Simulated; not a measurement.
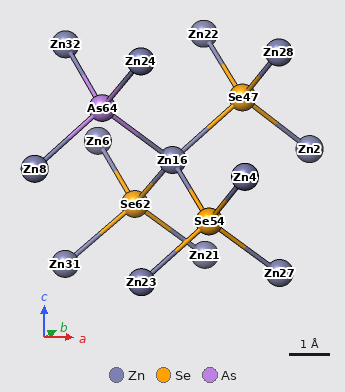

A defect cell of composition Zn₃₂Se₃₁As (cell charge −1), before the relaxation. A ball-and-stick model of the atoms within 4.2 Å of the atom that moves most (axes of the cell of the calculation), seen slightly off an axis.

These are results of an electronic-structure code, DFT, PBEsol, PAW, plane waves, not measurements.

Set-up: plane-wave cutoff 420 eV; k-point mesh 1 × 1 × 1; mesh shifted by (0.25, 0.25, 0.25); no spin polarisation; atoms relaxed in a fixed cell; force threshold 0.03 eV/Å; at most 80 steps.

```
CELL_PARAMETERS angstrom
11.26675 0.00000 0.00000
0.00000 11.26675 0.00000
0.00000 0.00000 11.26675
ATOMIC_POSITIONS crystal
Zn 0.00201 0.00303 0.00345
Zn 0.99852 0.99916 0.49915
Zn 0.00015 0.49758 0.99798
Zn 0.99643 0.50107 0.49961
Zn 0.49919 0.00043 0.99986
Zn 0.50053 0.99932 0.49878
Zn 0.49937 0.50133 0.00219
Zn 0.50240 0.49909 0.49910
Zn 0.24955 0.25027 0.00046
Zn 0.24960 0.25016 0.50178
Zn 0.25033 0.75128 0.00067
Zn 0.24943 0.74953 0.49934
Zn 0.74769 0.24821 0.99896
Zn 0.74946 0.25161 0.49876
Zn 0.75256 0.74554 0.99901
Zn 0.75102 0.75033 0.49662
Zn 0.24844 0.99905 0.25200
Zn 0.24947 0.99962 0.75023
Zn 0.24941 0.49789 0.25400
Zn 0.24748 0.49724 0.74833
Zn 0.75178 0.00087 0.24910
Zn 0.74909 0.00159 0.75133
Zn 0.75376 0.49919 0.25115
Zn 0.75209 0.49963 0.75270
Zn 0.00156 0.24838 0.24899
Zn 0.00060 0.25104 0.74621
Zn 0.00306 0.75020 0.24945
Zn 0.00215 0.74753 0.75096
Zn 0.50058 0.25050 0.24960
Zn 0.50208 0.24819 0.74906
Zn 0.49857 0.75016 0.25086
Zn 0.49935 0.75045 0.74981
Se 0.12703 0.12545 0.12573
Se 0.12553 0.12635 0.62714
Se 0.12305 0.62206 0.12639
Se 0.12292 0.62468 0.62829
Se 0.62516 0.12662 0.12093
Se 0.62189 0.12218 0.62330
Se 0.62766 0.62177 0.12830
Se 0.37422 0.37855 0.12452
Se 0.37712 0.37476 0.62502
Se 0.37133 0.87629 0.12234
Se 0.37229 0.87244 0.62363
Se 0.87526 0.37653 0.12438
Se 0.87152 0.37844 0.62150
Se 0.87147 0.87450 0.11796
Se 0.87753 0.87719 0.62736
Se 0.37583 0.12510 0.37249
Se 0.37486 0.12398 0.87784
Se 0.37179 0.62779 0.37642
Se 0.37604 0.62093 0.87477
Se 0.87703 0.12507 0.37667
Se 0.87356 0.12540 0.87687
Se 0.87507 0.62436 0.37776
Se 0.87241 0.62573 0.87463
Se 0.12758 0.37538 0.37892
Se 0.12488 0.37322 0.87438
Se 0.12225 0.87465 0.37676
Se 0.12143 0.87394 0.87553
Se 0.62543 0.37656 0.37538
Se 0.62604 0.37197 0.87512
Se 0.62528 0.87394 0.37602
Se 0.62643 0.87548 0.87467
As 0.62333 0.62476 0.62579
```

Question: Where does the relaxation end?

Answer: Over 3 geometry steps the energy falls by 0.606 eV per cell of the calculation. The largest force component goes from 1 to 0.014 eV/Å. The largest moves, 0.12 Å, are those of Zn16 and Zn24. Zn16 goes along [−2 −2 3]. Largest moves by element: Zn 0.12 Å, Se 0.08 Å, As 0.02 Å. The cell stays as it was. Among the contacts that change: Zn16–As64 2.488 → 2.352 Å, Zn24–As64 2.477 → 2.352 Å, Zn32–As64 2.431 → 2.352 Å, Zn16–Se54 2.400 → 2.471 Å. Bond angles that change, for instance: Zn2–Se47–Zn16 107.1° → 112.1°, Se54–Zn16–Se62 111.7° → 107.3°, Se47–Zn16–As64 108.1° → 111.4°. The run took 4.8 s on 1 × NVIDIA GB200 with 8 threads of Arm Neoverse-V2, peak memory 2.1 GiB.

After the run, drawn alike:

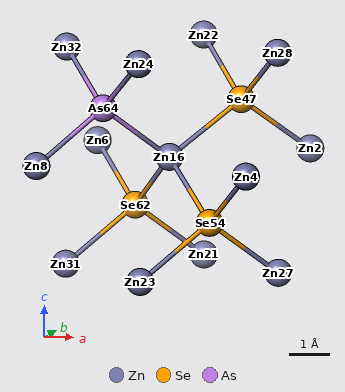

Limits of the set-up: the cell is charged, on a uniform background, and energies carry no finite-size correction.
